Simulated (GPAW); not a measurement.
# Bands of PtS₂ along high-symmetry lines

A single layer of PtS₂ with a hexagonal cell, 2.4 Å from its lowest to its highest nuclei, a = 3.507 Å in the plane. These bands were computed with LDA in GPAW (a plane-wave cutoff of 450 eV). Dots are the computed points. Zero is the top of the valence band.

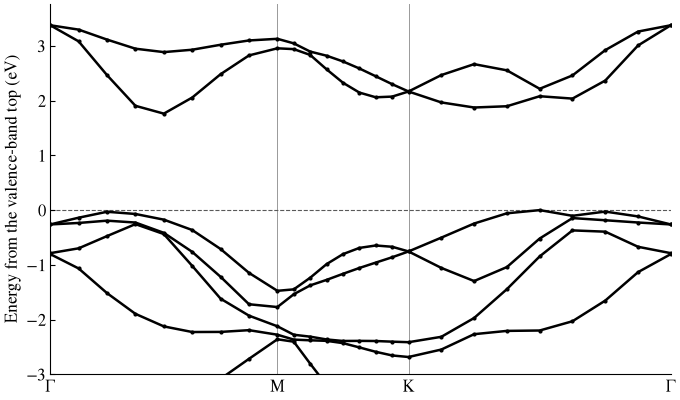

On the lines shown, the highest filled state is between Γ and K (about 50 % of the way from Γ), the lowest empty one between M and Γ (about 50 % of the way from M). That makes an indirect gap of 1.76 eV. Vertical transitions start at 1.94 eV, between M and Γ (about 50 % of the way from M). Gaps from LDA tend to fall short of measured ones, often by a third or more. Spin–orbit coupling is left out.

| point | highest filled (eV) | lowest empty (eV) | difference (eV) |
| --- | --- | --- | --- |
| Γ | −0.26 | 3.38 | 3.64 |
| M | −1.47 | 2.96 | 4.43 |
| K | −0.76 | 2.17 | 2.92 |

Wall times in the study that this comes from, which may hold more runs than are used here (GPAW, LDA, PtS2, 3 atoms, cutoff 450 eV), all on 16 MPI ranks of Arm Neoverse V1, shared host:

| run | k-mesh | wall time |
| --- | --- | --- |
| SCF | 12×12×1 | 9.9 s |
| bands | – | 12 s |

Each time is that of one step. Some steps read the files of earlier runs, which need not all be listed here.
